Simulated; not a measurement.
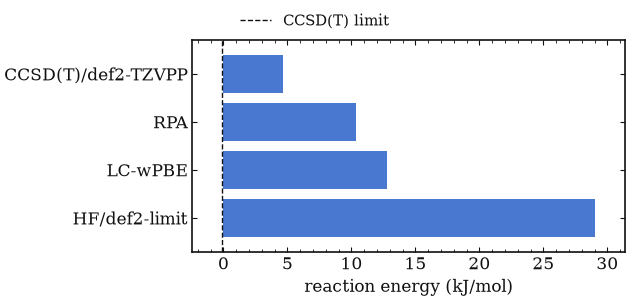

Electronic reaction energy of BGeH₃F₂ (F[BH][GeH2][F]) + H₂S (S) → BGeH₄SF (F[BH][GeH2][SH]) + HF (F) (SMILES in brackets) at several levels (functionals in def2-TZVPP unless a basis is named), isolated molecules at PBE0-D4 triple-zeta geometries, minima by their frequencies, no zero-point or thermal terms. The line is frozen-core CCSD(T) at the basis limit (MP2 extrapolated from triple and quadruple zeta, plus CCSD(T) less MP2 in a smaller set). RPA holds a correlation term that converges slowly with the basis, so part of the distance to the limit is basis error. The distance of CCSD(T)/def2-TZVPP to the limit includes basis error. The limit lies 4.7 kJ/mol from CCSD(T)/def2-TZVPP, so the line itself is uncertain by a part of that.

Question: What range do the values span, the line included?

Answer: From −0.1 kJ/mol (CCSD(T) limit) to 29.1 kJ/mol (HF/def2-limit).

Question: Give the values.

Answer:
```
             level  kJ/mol  less CCSD(T) limit
CCSD(T)/def2-TZVPP     4.6                 4.7
               RPA    10.3                10.4
           LC-wPBE    12.8                12.9
     HF/def2-limit    29.1                29.2
     CCSD(T) limit    −0.1                 0.0
```

Caveats: no scalar relativity up to krypton; outer-core shells are correlated without core-valence functions, which makes the correlated values less sure; one conformer of each flexible molecule.
